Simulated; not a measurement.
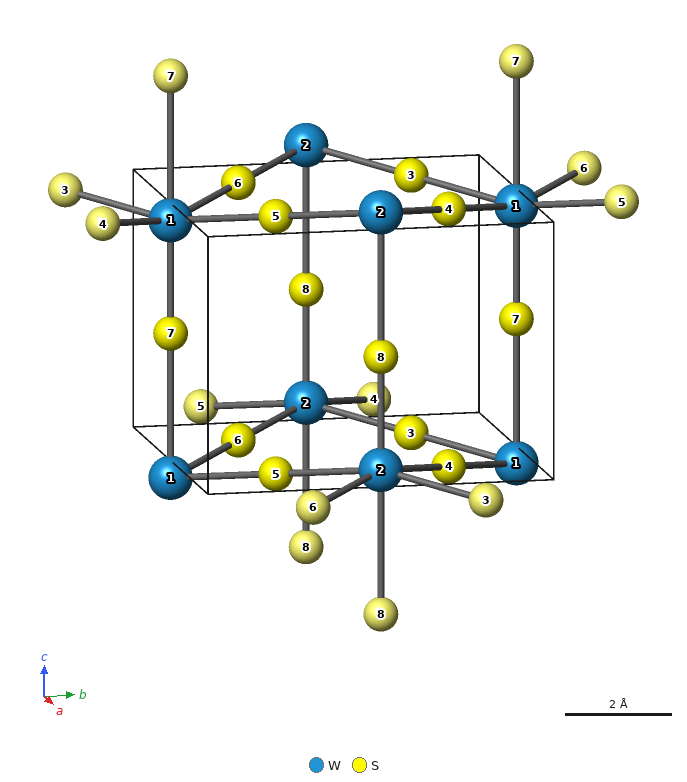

**Figure 1.** The structure as given in the input (ball-and-stick view of the cell of the calculation, seen slightly off an axis; neighbours outside the cell are drawn fainter; atoms are numbered from 1 in the order of the input). An atom can appear more than once, as a periodic image. Near neighbours in the periodic cell (some may lie outside the picture): W has 6 S at 2.18 to 2.78 Å; S has 2 W at 2.18 to 2.78 Å.

**Single-point calculation, with input and output: WS$_{3}$**

- system: WS$_{3}$ (P4/nmm, 8 atoms in the cell)
- method: DFT PBE, scalar-relativistic, plane waves, PAW, no spin polarisation

Figures and captions count atoms from 1; the log counts them from 0 in places.

**The input**
```yaml
crystal:
  lattice:
    - [6.681906, 0.0, 0.0]
    - [0.0, 6.681906, 0.0]
    - [0.0, 0.0, 4.957848]
  atoms:
    - { symbol: W, position: [0.5, 0.0, 0.9336] }
    - { symbol: W, position: [0.0, 0.5, 0.0664] }
    - { symbol: S, position: [0.25, 0.75, 0.0] }
    - { symbol: S, position: [0.75, 0.75, 0.0] }
    - { symbol: S, position: [0.75, 0.25, 0.0] }
    - { symbol: S, position: [0.25, 0.25, 0.0] }
    - { symbol: S, position: [0.5, 0.0, 0.494] }
    - { symbol: S, position: [0.0, 0.5, 0.506] }
basis:
  ecutwfc: 420
kpoints:
  mp_grid: { grid: [4, 4, 4] }
hamiltonian:
  xc: pbe
scf:
  occupations: { method: gaussian, width: 0.1 }
output:
  forces: true
  stress: true
  eigenvalues: true
```

Machine: 4 threads of AMD EPYC (Zen 3), 189 GiB of memory available, shared host.

Launched with:
```bash
dft run input.yaml --threads 4 --pin off --max-ram 12288MiB --backend cpu --events-out ev --progress --plain --runs-dir out
```

**The program's output**
```
Engine: dft, x86_64-unknown-linux-gnu
Pseudopotentials: kind: paw
Pseudopotential: W, paw, valence charge 14, recommended cutoff 420 eV (normal), W.paw
Pseudopotential: S, paw, valence charge 6, recommended cutoff 420 eV (normal), S.paw
Functional definition: PBE
  parameter kappa = 0.804
  parameter beta = 0.06672455060314922
  exchange = pbe_x(kappa = kappa, mu = beta*pi^2/3)
  correlation = pbe_c(beta = beta)
Crystal: 8 atoms, lattice volume = 221.357 Å³
Basis set: ecut = 420 eV, 4289 PW (Γ), exchange–correlation on 90×90×72 points (8 copies of the dense FFT grid, shifted against one another)
Bands: 40, of which v1, the nominal top of the filled ones, is band 32 counted from 1 (31 counted from 0)
Symmetry: 16 space group operations
Space group: P4/nmm (ITA 129), of the structure as read, at distance tolerance 6.0e-5 Å
k-points: 18 of 64
Non-local potential: W, projectors of the file, l = 0: 3, l = 1: 2, l = 2: 2, l = 3: 1
Non-local potential: S, projectors of the file, l = 0: 2, l = 1: 2, l = 2: 2
PAW form: soft (Blöchl's): semilocal exchange-correlation on the pseudo side does not see the compensation charge
PAW one-centre angular grid: W, 590 points (default); XC on 64 Gauss nodes
PAW one-centre angular grid: S, 110 points (default); XC on 64 Gauss nodes
Initial density: superposition of atomic densities (neutral atoms: chi_scale 0, normalization atom), corrected by the library's trained network
Initial wavefunctions: pseudopotential atomic-orbital guess
Functional: x = pbe(κ = 0.804, μ = 0.2195149727645171), c = pbe(β = 0.06672455060314922)
SCF iter   1: F=—  HF=-26182.109883 eV  |F-HF|=—  |Δ(HF+E_count)|=         —  Δρ=5.81e-3  dr2=1.46e-1  ethr=1.77e-3  ⟨swp⟩=5.9  Hψ=2997  notcnv=0
preconditioner: auto → LDOS  [metal: Δε(μ)=0.052 eV  Ē_g=6.832 eV  σ=0.100 eV  W_gap=0.28  n_scr=38 (ndim 8)  ℏωp=17.3 eV  f_vac=0.167  D(μ)=7.98/eV (n_scr^D=64)  β→1.0]
SCF iter   2: F=—  HF=-26182.096223 eV  |F-HF|=—  |Δ(HF+E_count)|=   1.37e-2  Δρ=1.52e-3  dr2=6.24e-3  ethr=2.29e-4  ⟨swp⟩=1.2  Hψ=882  notcnv=0  defer=2
SCF iter   3: F=—  HF=-26182.096031 eV  |F-HF|=—  |Δ(HF+E_count)|=   1.92e-4  Δρ=6.95e-4  dr2=2.40e-3  ethr=9.75e-6  ⟨swp⟩=2.0  Hψ=1036  notcnv=0  defer=2
SCF iter   4: F=—  HF=-26182.095755 eV  |F-HF|=—  |Δ(HF+E_count)|=   2.77e-4  Δρ=2.59e-4  dr2=3.14e-4  ethr=3.74e-6  ⟨swp⟩=1.6  Hψ=738  notcnv=0  defer=2
SCF iter   5: F=—  HF=-26182.095729 eV  |F-HF|=—  |Δ(HF+E_count)|=   2.58e-5  Δρ=3.83e-5  dr2=6.68e-6  ethr=4.91e-7  ⟨swp⟩=2.1  Hψ=809  notcnv=0  defer=2
SCF iter   6: F=—  HF=-26182.095870 eV  |F-HF|=—  |Δ(HF+E_count)|=   1.41e-4  Δρ=7.69e-6  dr2=2.02e-7  ethr=1.04e-8  ⟨swp⟩=2.2  Hψ=1092  notcnv=0  defer=2
SCF iter   7: F=-26182.095870 eV  HF=-26182.095870 eV  |F-HF|=1.18e-8  |Δ(HF+E_count)|=   1.29e-8  Δρ=1.89e-6  dr2=1.62e-8  ethr=1.56e-10  ⟨swp⟩=9.4  Hψ=2955  notcnv=0
SCF 1 converged in 7 iterations: F = -26182.095870 eV  dr2 = 1.62e-8
  greatest PAW one-centre occupation: 1.000 electrons in one spin orbital (limit 2), on the W atom at site 1 (counted from 0), in its partial waves of l = 0
```

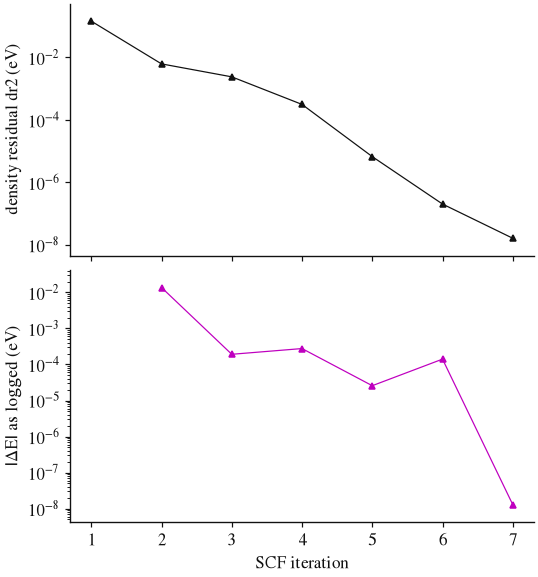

**Figure 2.** Convergence of the self-consistent field: density residual dr2 and size of the energy change against the SCF iteration. The residual falls at every step.

```
SCF converged after 7 iterations
Free energy (F): -26182.095870 eV
Harris-Foulkes:  -26182.095870 eV  (|F-HF|=1.18e-8)
Internal energy: -26182.052796 eV  (E = F + TS)
E sigma→0 (E₀):  -26182.074333 eV
Entropy (-TS):   -0.043074 eV (-5.384 meV/atom)
Fermi energy:    4.487239 eV
--- Per-component energies (eV) ---
  E_band       = -744.326322
  E_kinetic    = 1525.290878
  E_local      = -4709.106822  (includes V_loc(G=0)·N_el)
  E_nonlocal   = 170.606479
  E_hartree    = 1768.142297
  E_xc         = -1106.825567
  E_vxc        = -988.929393  (∫ρ·V_xc dr)
  E_paw        = -20725.624914  (= ΣΔE_a)
  E_vpaw       = -278.466854  (= ΣTr[D̂ρ^β])
  E_aug_tail   = -0.000109  (compensation charges beyond the density's cutoff)
  E_ewald      = -3104.535038
  E_smearing   = -0.043074  (= −TS)
  E_closure    = -0.000000  (closes the sum)
  Σ components = -26182.095870   (vs F -26182.095870, Δ=0.00e0)
--- Forces (eV/Å), atoms counted from 1 ---
  atom   1  W      0.00000000     0.00000000    -0.16229014
  atom   2  W      0.00000000     0.00000000     0.16229014
  atom   3  S     -0.00000000    -0.00000000     0.00000000
  atom   4  S     -0.00000000     0.00000000     0.00000000
  atom   5  S     -0.00000000    -0.00000000     0.00000000
  atom   6  S     -0.00000000     0.00000000     0.00000000
  atom   7  S      0.00000000     0.00000000     0.17864403
  atom   8  S      0.00000000     0.00000000    -0.17864403
  max |Σ_I F_I| component: 2.17e-19 eV/Å
--- Stress (GPa, compression-positive) ---
       -4.610644       0.000000       0.000000
        0.000000      -4.610644       0.000000
        0.000000       0.000000      -1.348172
  P = ⅓ Tr σ = -3.5232 GPa (-35.232 kbar)
--- Band table (eV; the first three rows and the last of 18) ---
  k-point 0: bands = ["-70.6950", "-70.6949", "-34.9299", "-34.9298", "-34.8912", "-34.8912", "-34.8865", "-34.8865", "-9.1268", "-8.1601", "-7.7259", "-7.6860", "-7.5501", "-7.5501", "-1.9267", "-0.8870", "-0.1501", "0.5067", "0.5067", "0.6415", "1.3066", "1.3066", "1.5031", "1.9131", "1.9131", "3.1527", "3.1863", "3.1996", "3.1996", "3.5302", "3.7587", "3.7587", "4.0868", "4.0868", "4.8623", "4.9517", "5.4044", "6.4520", "6.4534", "6.9051"]
  k-point 1: bands = ["-70.6950", "-70.6949", "-34.9311", "-34.9311", "-34.8912", "-34.8912", "-34.8865", "-34.8865", "-8.9617", "-7.9137", "-7.7145", "-7.6790", "-7.5368", "-7.5368", "-2.0914", "-0.8850", "-0.2545", "-0.1260", "0.0858", "0.2359", "0.2359", "0.9731", "0.9731", "1.7158", "1.7158", "2.7089", "3.1604", "3.3950", "3.7519", "3.7519", "3.8200", "3.8200", "4.8672", "5.0701", "5.0701", "5.4015", "6.3101", "6.4586", "6.7366", "6.7366"]
  k-point 2: bands = ["-70.6950", "-70.6949", "-34.9324", "-34.9324", "-34.8911", "-34.8911", "-34.8865", "-34.8865", "-8.7809", "-7.7035", "-7.6721", "-7.6241", "-7.5234", "-7.5234", "-2.4233", "-0.9477", "-0.8831", "-0.7473", "-0.1014", "-0.0657", "-0.0657", "1.0507", "1.0507", "1.2983", "1.2983", "2.4391", "3.1679", "3.2688", "3.7675", "3.7675", "4.5791", "4.5791", "4.8720", "5.3984", "5.9405", "5.9405", "6.4660", "6.5430", "6.5430", "6.6728"]
  k-point 17: bands = ["-70.6949", "-70.6949", "-34.9324", "-34.9324", "-34.8913", "-34.8913", "-34.8864", "-34.8864", "-8.2622", "-8.2622", "-7.6628", "-7.6628", "-7.5711", "-7.5711", "-1.6972", "-1.6972", "-0.7391", "-0.7391", "-0.0747", "-0.0747", "1.2538", "1.2538", "1.3369", "1.3369", "1.4951", "1.4951", "2.7099", "2.7099", "2.8563", "2.8563", "4.5543", "4.5543", "5.9593", "5.9593", "5.9940", "5.9940", "6.1885", "6.1885", "6.4895", "6.4895"]
```

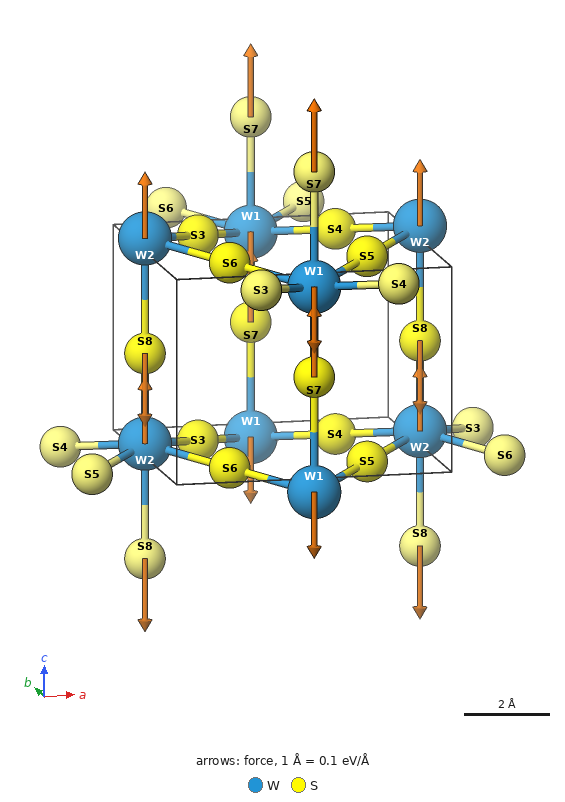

**Figure 3.** Forces on the atoms as orange arrows (ball-and-stick view of the cell of the calculation, seen slightly off an axis; neighbours outside the cell are drawn fainter; atoms are numbered from 1 in the order of the input). The largest act on S7, S8 (0.18 eV/Å); W1, W2 (0.16 eV/Å). The geometry is not a stationary point of this energy.

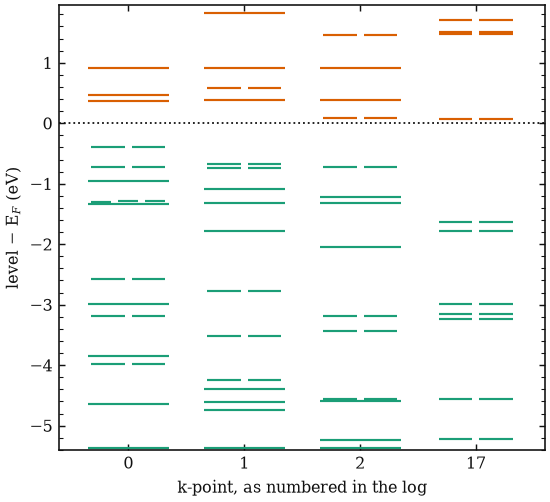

**Figure 4.** Kohn–Sham levels near the Fermi level (dotted) at the few k-points that the log prints; levels within 0.02 eV of each other stand side by side. The system is metallic on the full mesh.

**Summary**

| quantity | value |
| --- | --- |
| outcome | converged |
| space group (tolerance 0.01 Å) | P4/nmm (129) |
| electrons treated | 64 |
| free energy | −26182.0959 eV |
| Fermi energy | 4.487 eV |
| gap on the k-point mesh | none (metallic) |
| pressure | −3.52 GPa |
| largest force (length of the vector) | 0.179 eV/Å |
| wall time | 5.1 s (CPU time 16 s) |
| peak memory | 0.65 GiB |

**Notes**

Spin–orbit coupling is left out, which matters for W.
